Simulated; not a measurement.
## Run report: BNH₆O₂, geometry relaxation

The run: geometry relaxation of BNH₆O₂. Method and program: RKS BLYP-D4/def2-mTZVP.

The input holds or restrains some coordinates. It belongs to a series of runs on one base structure; here: pulled along the bonds that form and break, towards end A. Figures and captions count atoms from 1; the log counts them from 0 in places.

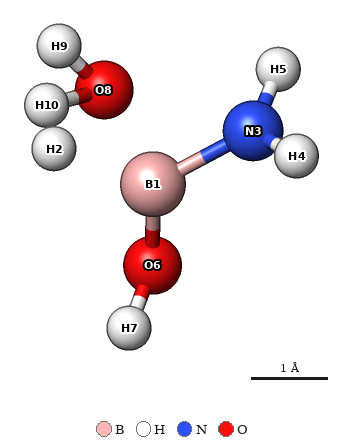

Figure 1. The input geometry (ball-and-stick view, seen at a tilt; atoms are numbered from 1 in the order of the input). Bond lengths as drawn: B–N 1.55 Å, B–O 1.41 Å, H–N 1.06 Å and H–O 1.01 to 1.26 Å.

## The input
```yaml
crystal:
  periodic: [false, false, false]
  atoms:
    - { symbol: B, position_ang: [0.0, 0.0, 0.0] }
    - { symbol: H, position_ang: [0.0, 0.0, 1.54] }
    - { symbol: "N", position_ang: [1.3423, 0.0, -0.775] }
    - { symbol: H, position_ang: [1.8089, -0.9179, -1.0268] }
    - { symbol: H, position_ang: [1.7937, 0.9179, -1.0532] }
    - { symbol: O, position_ang: [-1.2211, 0.0, -0.705] }
    - { symbol: H, position_ang: [-1.7308, -0.8467, -0.4965] }
    - { symbol: O, position_ang: [0.0766, 1.621, 0.5392] }
    - { symbol: H, position_ang: [0.4753, 1.6492, 1.4668] }
    - { symbol: H, position_ang: [0.0407, 0.8604, 1.537] }
basis:
  gaussian: { orbitals: def2-mTZVP }
hamiltonian:
  xc: blyp
  dispersion: d4
relax:
  f_tol: 0.15
  max_steps: 25
  restrain:
    - { distance: [0, 7], at: 2.61, k: 30.0 }
    - { distance: [9, 1], at: 1.86, k: 30.0 }
    - { distance: [0, 1], at: 1.19, k: 30.0 }
    - { distance: [9, 7], at: 1.01, k: 30.0 }
```

Run as:
```bash
dft run input.yaml --threads 2 --pin off --max-ram 3072MiB --backend cpu --events-out ev --progress --plain --runs-dir out
```

## What the program printed
```
The last accepted step is kept in [file] (removed where the run ends without a failure and the disk answers)
Engine: dft, aarch64-unknown-linux-gnu
Functional definition: BLYP
  parameter beta = 0.0042
  parameter a = 0.04918
  parameter b = 0.132
  parameter c = 0.2533
  parameter d = 0.349
  exchange = b88_x(beta = beta)
  correlation = lyp_c(a = a, b = b, c = c, d = d)
880 factors; their error is unknown
mean field evaluation 1: about -6336.6045 eV, gradient 1.1e2 eV
mean field evaluation 2: about -6210.6419 eV, gradient 2.4e2 eV
mean field evaluation 4: about -6353.1866 eV, gradient 3.6e1 eV
mean field evaluation 8: about -6355.6398 eV, gradient 5.1e-1 eV
mean field evaluation 16: about -6355.6223 eV, gradient 1.1e-3 eV
mean field -6355.62228496 eV, -233.5648109769 hartree, gradient 3.4e-5 eV, S^2 0.000000; 0 other end points of the search recorded, 0 dependent functions left out
the calculation of the forces begins
reference -6355.62260419 eV, -233.5648227082 hartree; 17, 17 occupied and 87, 87 virtual orbitals, 880 factors
relax step   1: F+E_penalty+E_count = -6355.93095993 eV  Δ(F+E_penalty+E_count) = +0.000e0 eV  max|allowed force component| = 3.940e0 eV/Å  E_restraint = 29.84685333 eV  max|allowed force component, restraints' pulls added| = 3.351e1 eV/Å  Δτ_max = 0.0000 Å  (30 SCF iters, accepted)
  distance B 0 - O 7 = 1.7100 Å
  distance H 9 - H 1 = 0.8614 Å
  distance B 0 - H 1 = 1.5400 Å
  distance H 9 - O 7 = 1.2552 Å
these checks for a lower state are left out or cut short: starts, cluster_reference, orbital_swaps, neighbouring_geometries, increment
880 factors; their error is unknown
mean field -6355.94469568 eV, -233.5766593521 hartree, gradient 1.1e-5 eV, S^2 0.000000; 0 other end points of the search recorded, 0 dependent functions left out
[... from here on the field's lines of each further geometry are left out, up to the last ...]
relax step   2: F+E_penalty+E_count = -6356.27023073 eV  Δ(F+E_penalty+E_count) = -3.393e-1 eV  max|allowed force component| = 4.557e0 eV/Å  E_restraint = 15.48982742 eV  max|allowed force component, restraints' pulls added| = 2.150e1 eV/Å  Δτ_max = 0.1948 Å  (37 SCF iters, accepted)
relax step   3: F+E_penalty+E_count = -6356.79372876 eV  Δ(F+E_penalty+E_count) = -5.235e-1 eV  max|allowed force component| = 5.427e0 eV/Å  E_restraint = 4.89322254 eV  max|allowed force component, restraints' pulls added| = 1.171e1 eV/Å  Δτ_max = 0.1949 Å  (35 SCF iters, accepted)
relax step   4: F+E_penalty+E_count = -6358.14777783 eV  Δ(F+E_penalty+E_count) = -1.354e0 eV  max|allowed force component| = 4.346e0 eV/Å  E_restraint = 0.51323246 eV  max|allowed force component, restraints' pulls added| = 4.574e0 eV/Å  Δτ_max = 0.1906 Å  (36 SCF iters, accepted)
relax step   5: F+E_penalty+E_count = -6359.67804400 eV  Δ(F+E_penalty+E_count) = -1.530e0 eV  max|allowed force component| = 2.545e0 eV/Å  E_restraint = 0.04721814 eV  max|allowed force component, restraints' pulls added| = 2.362e0 eV/Å  Δτ_max = 0.1946 Å  (38 SCF iters, accepted)
relax step   6: F+E_penalty+E_count = -6360.41398881 eV  Δ(F+E_penalty+E_count) = -7.359e-1 eV  max|allowed force component| = 1.857e0 eV/Å  E_restraint = 0.12141223 eV  max|allowed force component, restraints' pulls added| = 3.639e0 eV/Å  Δτ_max = 0.1939 Å  (36 SCF iters, accepted)
relax step   7: F+E_penalty+E_count = -6360.67576586 eV  Δ(F+E_penalty+E_count) = -2.618e-1 eV  max|allowed force component| = 1.347e0 eV/Å  E_restraint = 0.07068462 eV  max|allowed force component, restraints' pulls added| = 2.372e0 eV/Å  Δτ_max = 0.2000 Å  (37 SCF iters, accepted)
relax step   8: F+E_penalty+E_count = -6360.91424535 eV  Δ(F+E_penalty+E_count) = -2.385e-1 eV  max|allowed force component| = 9.283e-1 eV/Å  E_restraint = 0.01428525 eV  max|allowed force component, restraints' pulls added| = 6.315e-1 eV/Å  Δτ_max = 0.1950 Å  (37 SCF iters, accepted)
relax step   9: F+E_penalty+E_count = -6361.11759400 eV  Δ(F+E_penalty+E_count) = -2.033e-1 eV  max|allowed force component| = 8.399e-1 eV/Å  E_restraint = 0.01120321 eV  max|allowed force component, restraints' pulls added| = 6.003e-1 eV/Å  Δτ_max = 0.2000 Å  (29 SCF iters, accepted)
relax step  10: F+E_penalty+E_count = -6361.26815470 eV  Δ(F+E_penalty+E_count) = -1.506e-1 eV  max|allowed force component| = 8.182e-1 eV/Å  E_restraint = 0.00863607 eV  max|allowed force component, restraints' pulls added| = 4.326e-1 eV/Å  Δτ_max = 0.2000 Å  (28 SCF iters, accepted)
relax step  11: F+E_penalty+E_count = -6361.31895004 eV  Δ(F+E_penalty+E_count) = -5.080e-2 eV  max|allowed force component| = 8.661e-1 eV/Å  E_restraint = 0.01064555 eV  max|allowed force component, restraints' pulls added| = 6.052e-1 eV/Å  Δτ_max = 0.2000 Å  (36 SCF iters, accepted)
relax step  12: F+E_penalty+E_count = -6361.38200524 eV  Δ(F+E_penalty+E_count) = -6.306e-2 eV  max|allowed force component| = 7.645e-1 eV/Å  E_restraint = 0.00820291 eV  max|allowed force component, restraints' pulls added| = 3.036e-1 eV/Å  Δτ_max = 0.2000 Å  (28 SCF iters, accepted)
relax step  13: F+E_penalty+E_count = -6361.40719827 eV  Δ(F+E_penalty+E_count) = -2.519e-2 eV  max|allowed force component| = 6.784e-1 eV/Å  E_restraint = 0.00873866 eV  max|allowed force component, restraints' pulls added| = 2.220e-1 eV/Å  Δτ_max = 0.1754 Å  (29 SCF iters, accepted)
the calculation of the forces begins
reference -6361.13872436 eV, -233.7675363854 hartree; 17, 17 occupied and 87, 87 virtual orbitals, 880 factors
relax step  14: F+E_penalty+E_count = -6361.41234929 eV  Δ(F+E_penalty+E_count) = -5.151e-3 eV  max|allowed force component| = 6.895e-1 eV/Å  E_restraint = 0.00859253 eV  max|allowed force component, restraints' pulls added| = 1.310e-1 eV/Å  Δτ_max = 0.1146 Å  (30 SCF iters, accepted)
  distance B 0 - O 7 = 2.6211 Å
  distance H 9 - H 1 = 1.8668 Å
  distance B 0 - H 1 = 1.1966 Å
  distance H 9 - O 7 = 0.9910 Å
880 factors; their error is unknown
mean field evaluation 128: about -6361.1642 eV, gradient 1.3e-1 eV
```

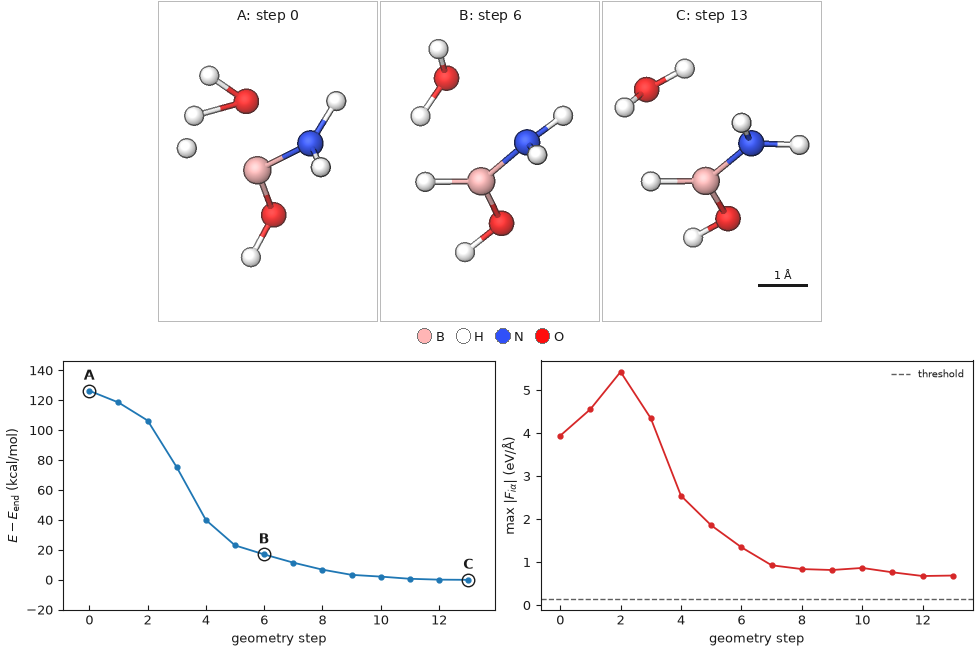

Figure 2. Frames of the restrained relaxation (ball-and-stick view, seen at a tilt) above the curves, on which the letters mark them (the first geometry is step 0 here and step 1 in the log).

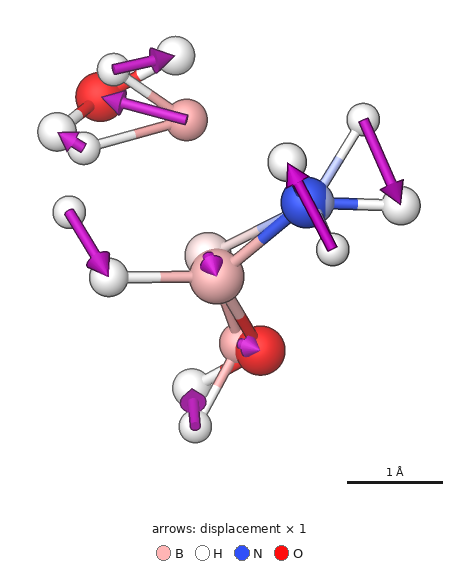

Figure 3. Start (faint) and end (solid) with the displacements as pink arrows, at true length (ball-and-stick view, seen at a tilt). The two geometries are laid on each other by the best rigid fit. After 13 geometry steps the energy has fallen by 126.4 kcal/mol. Largest force component: 3.9 eV/Å at the start, 0.69 eV/Å at the end. The largest move after the best rigid fit is that of H4, 1.04 Å. By element the largest moves are H 1.04 Å, O 0.96 Å, B 0.33 Å, N 0.06 Å. Distances before and after: B1–H2 1.540 → 1.197 Å, O8–H10 1.255 → 0.991 Å, B1–N3 1.550 → 1.422 Å, N3–H4 1.060 → 1.015 Å. New bonds form: B1–H2 (1.54 → 1.20 Å). Among the angles that change: H9–O8–H10 45.4° → 102.8°, H4–N3–H5 120.0° → 113.3°, B1–O6–H7 109.5° → 112.6°. (Atoms are counted from 1 in the order of the input.)

```
mean field -6361.13840781 eV, -233.7675247524 hartree, gradient 1.3e-5 eV, S^2 0.000000; 1 other end points of the search recorded, 0 dependent functions left out
the calculation of the forces begins
reference -6361.13872436 eV, -233.7675363854 hartree; 17, 17 occupied and 87, 87 virtual orbitals, 880 factors
Total energy: -6361.41266584 eV, -233.7776035493 hartree
Atom 0 at     0.046916    -0.287415    -0.128398 Å, force     0.166377    -0.219208    -0.456940 eV/Å
Atom 1 at    -0.012576    -0.712819     0.988462 Å, force    -0.070522    -0.251412     0.058057 eV/Å
Atom 2 at     1.329778    -0.050946    -0.694168 Å, force    -0.061060     0.012210     0.044344 eV/Å
Atom 3 at     2.192572    -0.364797    -0.261407 Å, force    -0.009596     0.004171     0.016897 eV/Å
Atom 4 at     1.442874     0.215301    -1.670476 Å, force    -0.004536     0.002156    -0.009006 eV/Å
Atom 5 at    -1.063012    -0.098603    -0.931894 Å, force    -0.024373    -0.003559     0.093922 eV/Å
Atom 6 at    -1.899039    -0.150595    -0.434876 Å, force     0.004696     0.006034    -0.021295 eV/Å
Atom 7 at    -0.154114     1.806361     1.435497 Å, force     0.130687    -0.240752     0.400716 eV/Å
Atom 8 at     0.623802     1.988726     0.869636 Å, force    -0.016053     0.000865     0.021221 eV/Å
Atom 9 at     0.078399     0.938688     1.854125 Å, force    -0.115620     0.689495    -0.147917 eV/Å
Dipole moment:     0.366415    -0.237755    -0.011858 e Å
```

## Trajectory as extended XYZ (Å, eV, eV/Å), 11 of the 14 frames kept, from step=1 to step=14
```
10
Properties=species:S:1:pos:R:3:forces:R:3 step=1 energy=-6355.93096
B     0.0000    0.0000    0.0000    2.6540   3.9404  -1.9937
H     0.0000    0.0000    1.5400   -0.2225  -3.5870   0.5772
N     1.3423    0.0000   -0.7750   -0.9502  -1.6950   1.0929
H     1.8089   -0.9179   -1.0268   -0.4605   1.6987  -0.1048
H     1.7937    0.9179   -1.0532   -0.5013  -1.5918   0.8082
O    -1.2211    0.0000   -0.7050   -0.3863  -2.7821   1.7192
H    -1.7308   -0.8467   -0.4965    0.2235   1.2098  -0.5428
O     0.0766    1.6210    0.5392   -0.1283   2.4966  -0.5345
H     0.4753    1.6492    1.4668    2.1468   3.7108  -1.1499
H     0.0407    0.8604    1.5370   -2.3752  -3.4004   0.1282
10
Properties=species:S:1:pos:R:3:forces:R:3 step=2 energy=-6356.27023
B     0.0114   -0.0927    0.0092    1.8083   2.8863  -1.3382
H    -0.0099   -0.1817    1.4705   -0.0619  -1.3871  -0.8101
N     1.3359   -0.0143   -0.7657   -0.8018  -0.8983   0.9888
H     1.8079   -0.9077   -1.0300   -0.2096   1.2242  -0.0476
H     1.7865    0.9036   -1.0436   -0.6716  -1.6153   0.6253
O    -1.2165   -0.0205   -0.6882    0.3554  -1.9545   1.1786
H    -1.7353   -0.8440   -0.5006   -0.1953   0.6834  -0.1852
O     0.0749    1.7543    0.5943   -0.8024   0.0737   0.5516
H     0.5065    1.6978    1.4728    3.9973   4.5572   0.6542
H     0.0242    0.9893    1.5078   -3.4185  -3.5696  -1.6174
10
Properties=species:S:1:pos:R:3:forces:R:3 step=4 energy=-6358.14778
B     0.0371   -0.3314    0.0102    0.8356   2.9760  -1.5819
H     0.0188   -0.4798    1.2315   -0.0662  -1.0666  -0.4155
N     1.3207   -0.0449   -0.7359   -0.5388  -0.6798   0.8560
H     1.8173   -0.8878   -1.0287    0.4018   0.3608  -0.0523
H     1.7518    0.8554   -1.0319   -0.8388  -0.9813   0.2453
O    -1.1757   -0.0779   -0.6752    0.9955  -1.3993   0.3737
H    -1.7635   -0.8323   -0.4881   -0.7804   0.2527   0.2444
O     0.0362    1.9999    0.7792    0.3024  -1.2893   2.2435
H     0.6798    1.8159    1.5088    4.0351   3.2706  -0.4821
H    -0.1368    1.2668    1.4566   -4.3462  -1.4437  -1.4309
10
Properties=species:S:1:pos:R:3:forces:R:3 step=5 energy=-6359.67804
B     0.0520   -0.3149   -0.0314    0.4209   1.3686  -1.4849
H     0.0260   -0.5673    1.1384   -0.1705  -0.7405   0.2126
N     1.3405   -0.0708   -0.7146   -0.3901  -0.1835   0.6899
H     1.8565   -0.8922   -1.0153    0.3195   0.0919   0.0128
H     1.7207    0.8148   -1.0544   -0.4720  -0.3237  -0.1131
O    -1.1460   -0.1553   -0.7386    0.2901  -1.2439   0.3661
H    -1.8107   -0.8189   -0.4236   -0.0020   0.8092   0.0982
O     0.0047    2.1176    0.9308    1.6294  -2.2322   2.5449
H     0.8172    1.8711    1.4966    0.8241   2.1912  -1.3545
H    -0.2753    1.2997    1.4385   -2.4493   0.2628  -0.9720
10
Properties=species:S:1:pos:R:3:forces:R:3 step=6 energy=-6360.41399
B     0.0508   -0.3046   -0.0503    0.1583   0.1025  -1.6148
H    -0.0552   -0.6537    1.0716   -0.0901  -0.4408   0.6498
N     1.3610   -0.0582   -0.6471   -0.0115   0.2050   0.4685
H     1.8968   -0.8569   -0.9779    0.1410   0.0226   0.0823
H     1.6447    0.8136   -1.0949   -0.3879  -0.2350  -0.1892
O    -1.1066   -0.2694   -0.8266   -0.7292  -0.9602   1.0813
H    -1.8580   -0.7565   -0.3404    0.9972   1.0938  -0.7106
O     0.0373    2.1282    1.0445    1.3910  -1.8569   1.5905
H     0.9540    2.0086    1.4994   -1.4705   0.6201  -1.0088
H    -0.3392    1.2328    1.3482    0.0017   1.4489  -0.3488
10
Properties=species:S:1:pos:R:3:forces:R:3 step=7 energy=-6360.67577
B     0.0517   -0.3142   -0.0737    0.2298  -0.0235  -1.3469
H    -0.0638   -0.6726    1.0533    0.0525  -0.4733   0.4119
N     1.3602   -0.0391   -0.6536   -0.1039   0.1442   0.2309
H     2.0057   -0.8190   -0.8145   -0.0143   0.3934   0.2189
H     1.5454    0.7762   -1.2539   -0.3298  -0.6424  -0.0515
O    -1.1092   -0.2689   -0.8438   -0.4008  -0.3647   0.8343
H    -1.8761   -0.6611   -0.3313    0.6867   0.6658  -0.5425
O     0.0413    2.0804    1.0665    0.7137  -1.2686   1.1847
H     0.9512    2.0075    1.4924   -0.8541   0.3768  -0.6791
H    -0.3208    1.1948    1.3852    0.0203   1.1923  -0.2608
10
Properties=species:S:1:pos:R:3:forces:R:3 step=9 energy=-6361.11759
B     0.0786   -0.3269   -0.1039    0.1742   0.1062  -0.8399
H    -0.0248   -0.7295    1.0188    0.1752  -0.4311   0.1396
N     1.3650   -0.0267   -0.6797   -0.6003  -0.2274   0.2543
H     2.1442   -0.6753   -0.5399   -0.0302   0.4912  -0.0504
H     1.4008    0.5466   -1.5292    0.1498  -0.5087   0.0442
O    -1.0854   -0.1662   -0.8495    0.1079  -0.0572   0.2695
H    -1.8759   -0.4313   -0.3346    0.1290   0.2045  -0.1675
O    -0.0536    1.9732    1.1485    0.0945  -0.4585   0.6232
H     0.8969    2.0517    1.3903   -0.1997   0.0978  -0.2069
H    -0.2602    1.0684    1.5058   -0.0005   0.7832  -0.0660
10
Properties=species:S:1:pos:R:3:forces:R:3 step=10 energy=-6361.26815
B     0.0838   -0.3174   -0.1252    0.0075   0.0058  -0.5436
H     0.0114   -0.7435    0.9914    0.1022  -0.3177   0.1528
N     1.3533   -0.0369   -0.7076   -0.0948  -0.2698  -0.0260
H     2.1881   -0.5669   -0.4335   -0.2474   0.4326  -0.1538
H     1.3899    0.3827   -1.6433    0.1620  -0.3159   0.2109
O    -1.0773   -0.1329   -0.8637   -0.0362  -0.0636   0.1943
H    -1.8808   -0.3152   -0.3338    0.1844   0.1232  -0.1945
O    -0.1148    1.9272    1.2132    0.2950  -0.4446   0.6382
H     0.8539    2.0722    1.3321   -0.3703   0.0318  -0.1709
H    -0.2219    1.0146    1.5968   -0.0025   0.8182  -0.1075
10
Properties=species:S:1:pos:R:3:forces:R:3 step=11 energy=-6361.31895
B     0.1181   -0.2605   -0.1279   -0.0902  -0.2217  -0.5778
H     0.0855   -0.6306    1.0099    0.0644  -0.3009   0.1115
N     1.3728   -0.0574   -0.7681   -0.0958  -0.0595  -0.0623
H     2.2238   -0.5177   -0.4390   -0.1670   0.2850  -0.1074
H     1.4048    0.2412   -1.7498    0.0944  -0.2127   0.2890
O    -1.0516   -0.1263   -0.8687    0.0696  -0.0062   0.1939
H    -1.8561   -0.2416   -0.3254    0.1448   0.0848  -0.1348
O    -0.1663    1.9198    1.3017    0.3630  -0.4565   0.4809
H     0.8245    1.9139    1.2657   -0.6052   0.0215  -0.0166
H    -0.3699    1.0431    1.7282    0.2220   0.8661  -0.1765
10
Properties=species:S:1:pos:R:3:forces:R:3 step=13 energy=-6361.40720
B     0.0644   -0.2871   -0.1305   -0.1821  -0.2112  -0.2853
H    -0.0014   -0.7015    0.9901    0.0292  -0.2532   0.0952
N     1.3354   -0.0457   -0.7088    0.0355  -0.0046  -0.0234
H     2.2041   -0.3629   -0.2902   -0.0152   0.0091   0.0062
H     1.4278    0.2074   -1.6908    0.0234   0.0112  -0.0061
O    -1.0630   -0.1145   -0.9133    0.0421   0.0227  -0.1193
H    -1.9043   -0.1690   -0.4267    0.0790  -0.0099   0.0587
O    -0.1547    1.8306    1.3991    0.0439  -0.2573   0.4580
H     0.7031    1.9703    0.9503   -0.0052   0.0149  -0.0290
H    -0.0259    0.9563    1.8473   -0.0508   0.6784  -0.1551
10
Properties=species:S:1:pos:R:3:forces:R:3 step=14 energy=-6361.41235
B     0.0469   -0.2874   -0.1284    0.1664  -0.2192  -0.4569
H    -0.0126   -0.7128    0.9885   -0.0705  -0.2514   0.0581
N     1.3298   -0.0509   -0.6942   -0.0611   0.0122   0.0443
H     2.1926   -0.3648   -0.2614   -0.0096   0.0042   0.0169
H     1.4429    0.2153   -1.6705   -0.0045   0.0022  -0.0090
O    -1.0630   -0.0986   -0.9319   -0.0244  -0.0036   0.0939
H    -1.8990   -0.1506   -0.4349    0.0047   0.0060  -0.0213
O    -0.1541    1.8064    1.4355    0.1307  -0.2408   0.4007
H     0.6238    1.9887    0.8696   -0.0161   0.0009   0.0212
H     0.0784    0.9387    1.8541   -0.1156   0.6895  -0.1479
```

## Key numbers

| quantity | value |
| --- | --- |
| outcome | converged under the restraints of the input |
| total energy | −6361.4127 eV |
| mean-field energy | −6361.1387 eV |
| largest force (length of the vector) at the end, held atoms and coordinates included | 0.715 eV/Å |
| hardware | 2 threads of Arm Neoverse V2, 24 GiB of memory available, shared host |
| wall time | 23 s (CPU time 44 s) |
| peak memory | 0.17 GiB |
